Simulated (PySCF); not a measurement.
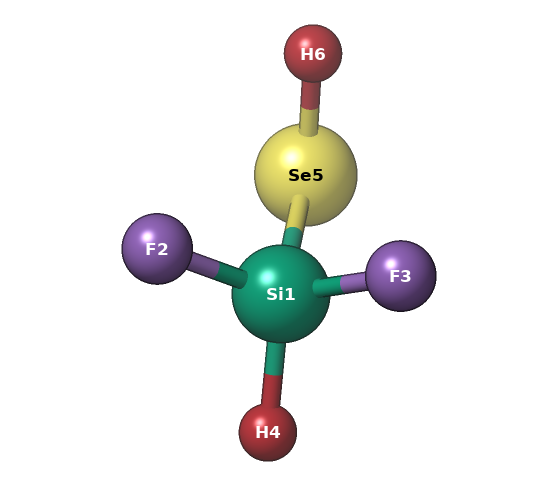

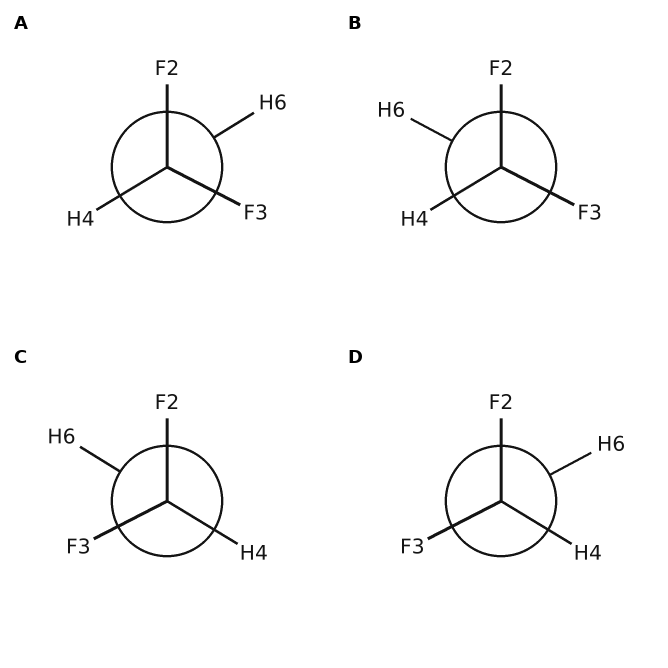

Atoms fade into the background with distance from the viewer. Bonds that would overlap in a projection are set slightly apart. The computed structure is the end point of a PBE0-D4/def2-TZVP optimisation. No frequency run is at hand to confirm it as a minimum.

> Which Newman projection shows the view along Si1–Se5, with Si1 in front?

A. The torsion angle F2–Si1–Se5–H6 is 58°, synclinal (gauche).

The PBE0-D4/def2-TZVP relaxation behind this (6 atoms in its input) took 34 s of wall time on 4 threads of Intel Xeon at 2.5 GHz. The host was shared with other jobs.
